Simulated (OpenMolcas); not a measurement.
**AlHClF (SMILES [F][AlH][Cl]): levels of theory compared**

Aim: a comparison of 6 runs (UHF/STO-3G, B2PLYP/STO-3G, M06-2X/STO-3G, PBE/STO-3G, UB3LYP/STO-3G, CISD/STO-3G) of AlHClF. 

The results are computed with OpenMolcas 26.06.

3 further runs of the same task are left out: 1 that didn't finish, 2 set aside as unsound or not needed.

## Step 1: The molecule

AlHClF has 4 atoms, charge 0, and is taken as a singlet. As SMILES, `[F][AlH][Cl]`. The F1–Al2 distance was set to 2.473 Å, away from the relaxed value.

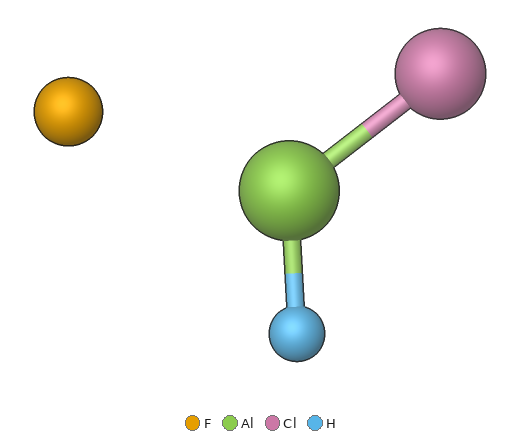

Viewed from a chosen angle; fluorine amber, aluminium green, chlorine pink, hydrogen blue.

## Step 2: A single-point energy at UHF/STO-3G (run 1)

File test.input:

```
&GATEWAY
 BasLib = $CurrDir
 BasisSet
 F.STO-3G....
 F1 0.736027 -1.462585 1.862721 angstrom
 End of Basis
 BasisSet
 Al.STO-3G....
 Al2 0.062570 0.041320 0.018420 angstrom
 End of Basis
 BasisSet
 Cl.STO-3G....
 Cl3 -1.614690 -0.246020 -1.063620 angstrom
 End of Basis
 BasisSet
 H.STO-3G....
 H4 1.040570 1.165980 -0.202740 angstrom
 End of Basis

&SEWARD

&SCF
 UHF
 Thresholds = 1e-10 1e-07 1e-07 1e-05
 Scramble = 0.25
 PrOrbitals = 1 1
```

The basis set STO-3G is read from a file made from the Basis Set Exchange's data (not shown).

Command:

```
$ export MOLCAS_MEM=1860
$ pymolcas test.input > test.log
```

The log of the run:

```text
--- Start Module: gateway ---
[...]
--- Stop Module: gateway /rc=_RC_ALL_IS_WELL_ ---
--- Start Module: seward ---
[...]
      Basis functions           24
--- Stop Module: seward /rc=_RC_ALL_IS_WELL_ ---
--- Start Module: scf ---
[...]
       Convergence after  36 Iterations
[...]
::    Total SCF energy                               -792.1969721801
[...]
      Total spin, S                                     0.5367491561
[...]
      Total electronic charge=   40.000000
      Total            charge=   -0.000000
[...]
      Dipole Moment (debye):
      Origin of the operator (angstrom)=   -0.4849   -0.4161   -0.0185
                   X=  2.2629E+00               Y=  1.3176E-01               Z=  1.7011E+00           Total=  2.8341E+00
      Quadrupole Moment (debye*angstrom):
[...]
--- Stop Module: scf /rc=_RC_ALL_IS_WELL_ ---
[...]
```

Run time: 2.3 s. Hardware: 1 thread of Arm Neoverse V1, shared host; peak memory 0.37 GiB.

## Step 3: The energy at B2PLYP/STO-3G (run 2)

File test.input:

```
&gateway
  baslib
  $CurrDir
  basisset
  F.STO-3G....
  F1 0.736027 -1.462585 1.862721 angstrom
  End of Basis
  basisset
  Al.STO-3G....
  Al2 0.062570 0.041320 0.018420 angstrom
  End of Basis
  basisset
  Cl.STO-3G....
  Cl3 -1.614690 -0.246020 -1.063620 angstrom
  End of Basis
  basisset
  H.STO-3G....
  H4 1.040570 1.165980 -0.202740 angstrom
  End of Basis

&seward
  gridinput
  Grid=UltraFine
  End of Grid

&scf
  ksdft
  B2PLYP_SCF
  thresholds
  1e-10 1e-07 1e-07 1e-05
  prorbitals
  1 1

&mbpt2
  frozen
  11
```

The basis set STO-3G is read from a file made from the Basis Set Exchange's data (not shown).

Command:

```
$ export MOLCAS_MEM=1860
$ pymolcas test.input > test.log
```

The log of the run:

```text
--- Start Module: gateway ---
[...]
--- Stop Module: gateway /rc=_RC_ALL_IS_WELL_ ---
[...]
      Basis functions           24
[...]
--- Start Module: scf ---
[...]
       Convergence after  14 Iterations
[...]
::    Total KS-DFT energy                            -793.1919159204
[...]
      Total spin, S                                     0.0000000000
[...]
      Total electronic charge=   40.000000
      Total            charge=   -0.000000
[...]
      Dipole Moment (debye):
      Origin of the operator (angstrom)=   -0.4849   -0.4161   -0.0185
                   X=  1.2276E+00               Y=  1.4161E+00               Z= -2.3145E-01           Total=  1.8884E+00
      Quadrupole Moment (debye*angstrom):
[...]
--- Stop Module: scf /rc=_RC_ALL_IS_WELL_ ---
[...]
--- Start Module: mbpt2 ---
[...]
 ###    WARNING: MP2 implementation intended for RHF references only         ###
 ###############################################################################
MBPT2 WARNING: Reference function according to RunFile:KS-DFT
I'll assume you know what you're doing and continue
WARNING!
Default frozen orbitals as non valence orbitals is overwritten by user input.
Default values:   8
[...]
       Reference weight ( Cref**2 )         =        0.85956
::    Total MBPT2 energy                             -793.3113477513
[...]
      Total MBPT2 calculations                           0.03      0.04
--- Stop Module: mbpt2 /rc=_RC_ALL_IS_WELL_ ---
[...]
```

Wall time 4.5 s (1 thread of Arm Neoverse V1, shared host); peak memory 0.37 GiB.

Runs 3 to 4 aren't shown in full; the table further down has their settings and results.

## Step 4: The energy at UB3LYP/STO-3G (run 5)

File test.inp:

```
* AlClFH Kohn-Sham DFT
>>> EXPORT MOLCAS_PRINT=2
&GATEWAY
BasLib=$CurrDir
BasisSet
F.STO-3G....
F1 0.736027 -1.462585 1.862721 angstrom
End of Basis
BasisSet
Al.STO-3G....
Al2 0.062570 0.041320 0.018420 angstrom
End of Basis
BasisSet
Cl.STO-3G....
Cl3 -1.614690 -0.246020 -1.063620 angstrom
End of Basis
BasisSet
H.STO-3G....
H4 1.040570 1.165980 -0.202740 angstrom
End of Basis
&SEWARD
GridInput
Grid=UltraFine
End of Grid
&SCF
UHF
KSDFT=B3LYP
Thresholds=1e-10 1e-07 1e-07 1e-05
Scramble=0.25
PrOrbitals=1 1
```

The basis set STO-3G is read from a file made from the Basis Set Exchange's data (not shown).

Command:

```
$ export MOLCAS_MEM=1860
$ pymolcas test.inp > test.log
```

The log of the run:

```text
--- Start Module: gateway ---
[...]
--- Stop Module: gateway /rc=_RC_ALL_IS_WELL_ ---
--- Start Module: seward ---
[...]
      Basis functions           24
--- Stop Module: seward /rc=_RC_ALL_IS_WELL_ ---
--- Start Module: scf ---
[...]
       Convergence after  28 Iterations
[...]
::    Total KS-DFT energy                            -793.6228837285
[...]
      Total spin, S                                     0.0000000001
[...]
      Total electronic charge=   40.000000
      Total            charge=   -0.000000
[...]
      Dipole Moment (debye):
      Origin of the operator (angstrom)=   -0.4849   -0.4161   -0.0185
                   X=  1.1756E+00               Y=  1.2437E+00               Z= -1.2598E-01           Total=  1.7160E+00
      Quadrupole Moment (debye*angstrom):
[...]
--- Stop Module: scf /rc=_RC_ALL_IS_WELL_ ---
[...]
```

Run time: 11 s. Hardware: 1 thread of Arm Neoverse V1, shared host; peak memory 0.37 GiB.

## Step 5: The energy at CISD/STO-3G (run 6)

File test.inp:

```
* AlClFH CISD

&gateway
 baslib=$CurrDir
 basisset
 F.STO-3G....
 F1 0.736027 -1.462585 1.862721 angstrom
 End of Basis
 basisset
 Al.STO-3G....
 Al2 0.062570 0.041320 0.018420 angstrom
 End of Basis
 basisset
 Cl.STO-3G....
 Cl3 -1.614690 -0.246020 -1.063620 angstrom
 End of Basis
 basisset
 H.STO-3G....
 H4 1.040570 1.165980 -0.202740 angstrom
 End of Basis

&seward

&scf
 thresholds=1e-10 1e-07 1e-07 1e-05
 prorbitals=1 1

&motra
 frozen=11

&guga
 electrons=18
 spin=1
 inactive=9
 active=0
 ciall=1

&cpf
 sdci
```

The basis set STO-3G is read from a file made from the Basis Set Exchange's data (not shown).

Command:

```
$ export MOLCAS_MEM=1860
$ pymolcas test.inp > test.log
```

The log of the run:

```text
--- Start Module: gateway ---
[...]
--- Stop Module: gateway /rc=_RC_ALL_IS_WELL_ ---
[...]
      Basis functions           24
[...]
       Convergence after  14 Iterations
[...]
::    Total SCF energy                               -792.1280146599
[...]
      Total spin, S                                     0.0000000000
[...]
      *** WARNING: Default frozen orbitals is overwritten by user input.
      *** Default values:   8
[...]
--- Start Module: guga ---
[...]
--- Stop Module: guga /rc=_RC_ALL_IS_WELL_ ---
--- Start Module: cpf ---
[...]
      Active orbitals                            0       0
[...]
      Spin quantum number                      0.0
[...]
     FINAL CI ENERGY          -792.24721721
     FINAL CORRELATION ENERGY   -0.11920255  REFERENCE ENERGY    -792.12801466
[...]
     REL. CI ENERGY           -792.24721721
[...]
      Total electronic charge=   40.000000
      Total            charge=    0.000000
[...]
      Dipole Moment (debye):
      Origin of the operator (angstrom)=   -0.4849   -0.4161   -0.0185
                   X=  1.8633E+00               Y=  4.5562E-01               Z=  1.1056E+00           Total=  2.2140E+00
      Quadrupole Moment (debye*angstrom):
[...]
--- Stop Module: cpf /rc=_RC_ALL_IS_WELL_ ---
[...]
```

Run time: 1.9 s. Hardware: 1 thread of Arm Neoverse V1, shared host; peak memory 0.37 GiB.

## Step 6: The series

```
run          level  scramble  frozen core orbitals  energy (Eh)  dipole moment (D) of the reference  HOMO energy (eV)  LUMO energy (eV)  wall time
  1     UHF/STO-3G      0.25                     –  -792.196972                                2.83             -5.61              7.03      2.3 s
  2  B2PLYP/STO-3G         –                    11  -793.224163                                1.89             -4.85              2.96      4.5 s
  3  M06-2X/STO-3G         –                     –  -793.647555                                1.83             -5.08              2.55      5.7 s
  4     PBE/STO-3G         –                     –  -793.187146                                1.63             -0.47              0.79      5.7 s
  5  UB3LYP/STO-3G      0.25                     –  -793.622884                                1.72             -2.56              1.40       11 s
  6    CISD/STO-3G         –                    11  -792.247217                                2.15             -6.35              5.32      1.9 s
```

## Step 7: Results

```
                                           quantity          value
                                run 6: total energy  -792.24722 Eh
          run 6: dipole moment (mean-field density)         2.15 D
         run 6: HOMO energy (Hartree–Fock orbitals)       -6.35 eV
         run 6: LUMO energy (Hartree–Fock orbitals)        5.32 eV
       run 6: HOMO–LUMO gap (Hartree–Fock orbitals)       11.67 eV
run 6: correlation energy (11 core orbitals frozen)     -119.2 mEh
```

In words: Over runs 1, 2, 3, 4, 5 the dipole moment (its size) runs from 1.63 D (PBE/STO-3G) to 2.83 D (UHF/STO-3G). Over runs 1, 2, 3, 4, 5 the HOMO–LUMO gap runs from 1.26 eV (PBE/STO-3G) to 12.64 eV (UHF/STO-3G). For B2PLYP the log adds the whole second-order term; the table takes 0.27 of it, as the functional is defined. Totals of different functionals can't be ranked against each other. In runs 1, 2, 3, 4, 5, 6 the basis is minimal, so the values are rough. Spin contamination of the reference: run 1 ⟨S²⟩ = 0.82. Where it is this large, the reference is a mixture of spin states, and values that rest on it are in doubt. All runs together took 31 s, the longest 11 s.
